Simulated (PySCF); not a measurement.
**SiO (SMILES O=[Si]): CCSDT/STO-6G**

Aim: the vertical singlet–triplet gap of SiO at CCSDT/STO-6G, from 2 runs. Input form: a Python script.

Program for the calculation: PySCF 2.14.0.

24 further runs of the same task are left out: 13 that didn't finish, 11 set aside as unsound or not needed.

**1. Starting point**

SiO: 2 atoms, total charge 0, spin state singlet. As SMILES, `O=[Si]`. The shape is that of a PBE0-D4/def2-TZVP optimisation.

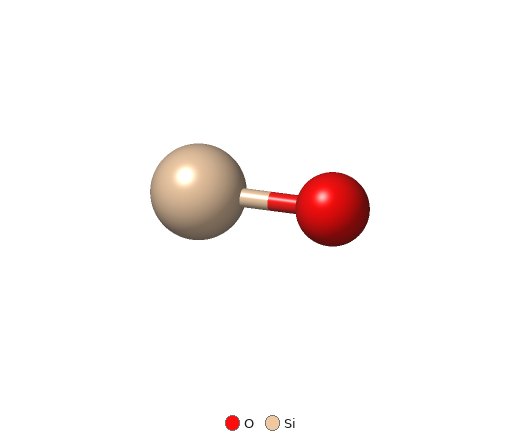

The structure, seen from a chosen angle (oxygen red, silicon light orange).

**2. The energy at CCSDT/STO-6G**

input.py reads:

```python
from pyscf import gto, cc

mol = gto.M(
    atom='O -0.640700 0.231500 -0.324000; Si 0.640700 -0.231500 0.324000',
    verbose=3,
    basis='sto-6g',
    max_memory=1860,
)

mf = mol.RHF()
mf.conv_tol = 1e-10
mf.kernel()
if not mf.converged:
    mf = mf.newton().run(mf.mo_coeff, mf.mo_occ)

mycc = cc.CCSDT(mf, frozen=6)
mycc.kernel()
e_final = mycc.e_tot
print('Final energy', e_final)
```

The run is started by

```console
$ OMP_NUM_THREADS=1 python input.py
```

The log of the run:

```text
converged SCF energy = -362.392821275202
_make_eris_incore_RCCSDT

WARN: A large `blksize` is being used, which may cause large memory consumption
      for storing contraction intermediates. If memory is sufficient, consider using
      `pyscf.cc.rccsdt_highm.RCCSDT` instead.

WARN: A large `blksize_oovv` is being used, which may cause large memory consumption
      for storing contraction intermediates. If memory is sufficient, consider using
      `pyscf.cc.rccsdt_highm.RCCSDT` instead.

WARN: A large `blksize_oooo` is being used, which may cause large memory consumption
      for storing contraction intermediates. If memory is sufficient, consider using
      `pyscf.cc.rccsdt_highm.RCCSDT` instead.

RCCSDT converged
E(RCCSDT) = -362.5409524926444   E_corr = -0.1481312174426189
E_corr(same-spin) = -0.0320516027668196
E_corr(oppo-spin) = -0.116079614675799
Final energy -362.5409524926444
```

Run time: 0.86 s. Hardware: 1 thread of Intel Xeon Platinum 8488C (Sapphire Rapids), shared host; peak memory 0.12 GiB.

**3. The triplet at the same level**

input.py reads:

```python
from pyscf import gto, scf, cc

system = gto.M(
    atom='''
O   -0.640700   0.231500  -0.324000
Si   0.640700  -0.231500   0.324000
''',
    verbose=3,
    max_memory=1860,
    basis='sto-6g',
    spin=2,
)

mf = scf.UHF(system)
mf.conv_tol = 1e-10
mf.kernel()
if not mf.converged:
    mf = mf.newton().run(mf.mo_coeff, mf.mo_occ)

mycc = cc.CCSDT(mf, frozen=6)
mycc.kernel()
etot = mycc.e_tot
print(f'total energy: {etot:.8f} hartree')
```

The run is started by

```console
$ OMP_NUM_THREADS=1 python input.py
```

The log of the run:

```text
WARN: HOMO 0.115255736005143 >= LUMO -0.292752054782321

converged SCF energy = -362.254849988867  <S^2> = 2.0093479  2S+1 = 3.0062255
_make_eris_incore_UCCSDT

WARN: A large `blksize_v_aaa` is being used, which may cause large memory consumption
      for storing contraction intermediates. If memory is sufficient, consider using
      `pyscf.cc.uccsdt_highm.UCCSDT` instead.

WARN: A large `blksize_v_aab` is being used, which may cause large memory consumption
      for storing contraction intermediates. If memory is sufficient, consider using
      `pyscf.cc.uccsdt_highm.UCCSDT` instead.

UCCSDT converged
E(UCCSDT) = -362.3485700600952   E_corr = -0.09372007122869266
E_corr(same-spin) = -0.0251532174784148
E_corr(oppo-spin) = -0.0685668537502778
total energy: -362.34857006 hartree
```

It took 0.9 s on 1 thread of Intel Xeon Platinum 8488C (Sapphire Rapids), shared host; peak memory 0.1 GiB.

**4. What came out**

Level: CCSDT/STO-6G, 6 core orbitals frozen.

| quantity | value |
| --- | --- |
| singlet: total energy | -362.54095 Eh |
| singlet: dipole moment (Hartree–Fock density) | 2.02 D |
| singlet: HOMO energy (Hartree–Fock orbitals) | -7.76 eV |
| singlet: LUMO energy (Hartree–Fock orbitals) | 7.92 eV |
| singlet: HOMO–LUMO gap (Hartree–Fock orbitals) | 15.68 eV |
| singlet: correlation energy (6 core orbitals frozen) | -148.1 mEh |
| singlet: T1 diagnostic | 0.031 |
| triplet: total energy | -362.34857 Eh |
| triplet: dipole moment (Hartree–Fock density) | 1.10 D |
| triplet: HOMO energy (Hartree–Fock orbitals) (highest over α and β) | -2.87 eV |
| triplet: LUMO energy (Hartree–Fock orbitals) (lowest over α and β) | 5.61 eV |
| triplet: correlation energy (6 core orbitals frozen) | -93.7 mEh |
| triplet: ⟨S²⟩ of the reference determinant | 2.009 |
| triplet: T1 diagnostic | 0.095 |
| vertical energy of the triplet above the singlet | 5.235 eV |

At this shape the triplet lies 5.23 eV (121 kcal/mol) above the singlet. In a minimal basis such a difference can be off by several eV, whatever the method. The T1 diagnostic (singlet) of 0.031 is above the customary mark for such species, so a single reference may not serve. The T1 diagnostic (triplet) of 0.095 is above the customary mark for such species, so a single reference may not serve.
